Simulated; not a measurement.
System: SrBr₂, space group Fm-3m (No. 225) (cell built by us, not taken from a database).

Structure:
```xyz
3
Lattice="0.0000 3.6502 3.6502 3.6502 0.0000 3.6502 3.6502 3.6502 0.0000" Properties=species:S:1:pos:R:3 pbc="T T T"
Sr    0.0000    0.0000    0.0000
Br    1.8251    1.8251    1.8251
Br    5.4753    5.4753    5.4753
```

Calculation: Born effective charges by linear response at the zone centre, in units of the proton charge, Cartesian axes of the given cell; DFT, PBEsol, plane waves, PAW. Level: PBEsol, no spin polarisation.

periodic directions 3; potentials PAW; wave cutoff 420 eV; k mesh 6×6×6.

Predict the mean Born effective charge of each atom. The cases: Sr; Br 1; Br 2.

The largest in size is that of Sr, 2.54 e, and the charges add up to 0.00 e. The charges are isotropic.

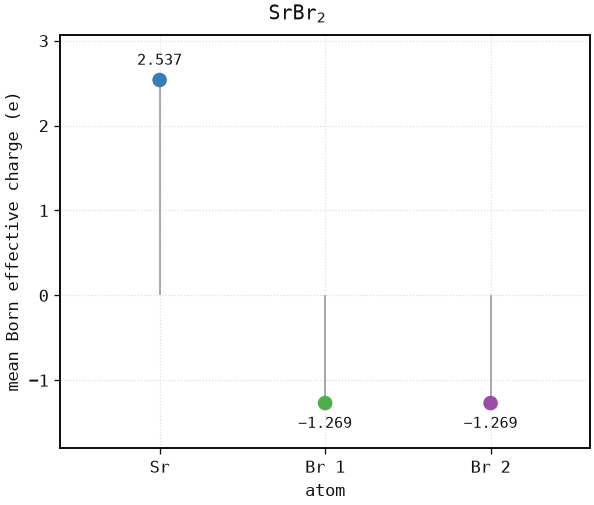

Cost: the PBEsol phonon run behind this took 24 s of wall time on 2 threads (processor not recorded). The program was a development build.
